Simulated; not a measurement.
# Al/MgO/V, plane by plane

A film of MgO between Al and V, with empty space beyond the electrodes. The picture shows the structure after relaxing the atoms with PBE.

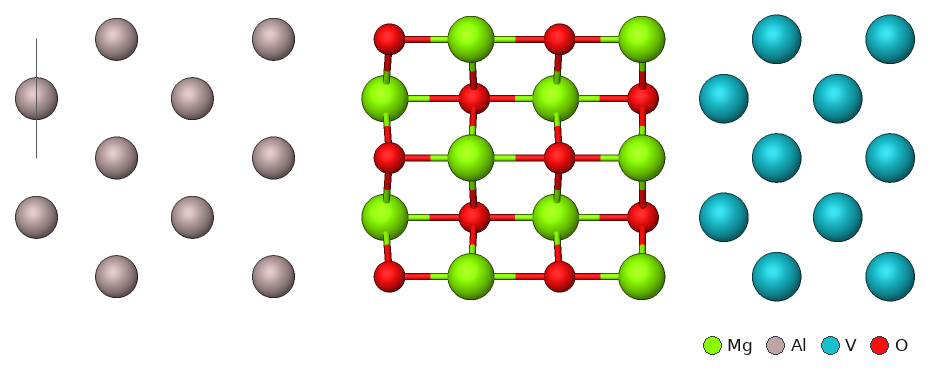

MgO has the rock-salt structure here. Left to right the picture shows four planes of Al, four planes that hold Mg and O, and four planes of V. From its first to its last plane the MgO film measures 6.46 Å. Next to it the electrodes' nearest planes stand 2.88 Å away on the left and 2.06 Å on the right. To share one net in the plane, the materials are stretched (+) or compressed (−) along the interface: Al by +5.2 % and V by +0.8 %.

| plane | atoms | distance to the next (Å) |
| --- | --- | --- |
| 1 | 1 Al | 2.03 |
| 2 | 1 Al | 1.92 |
| 3 | 1 Al | 2.05 |
| 4 | 1 Al | 2.88 |
| 5 | 1 O and 1 Mg | 2.16 |
| 6 | 1 O and 1 Mg | 2.15 |
| 7 | 1 O and 1 Mg | 2.15 |
| 8 | 1 O and 1 Mg | 2.06 |
| 9 | 1 V | 1.34 |
| 10 | 1 V | 1.55 |
| 11 | 1 V | 1.33 |
| 12 | 1 V |  |

Cost of the run (relaxation of atoms, PBE, MgAlVO, 16 atoms, k-mesh 8×8×1, cutoff 420 eV): 1.9 min of wall time on 4 threads of Arm Neoverse V1, shared host.
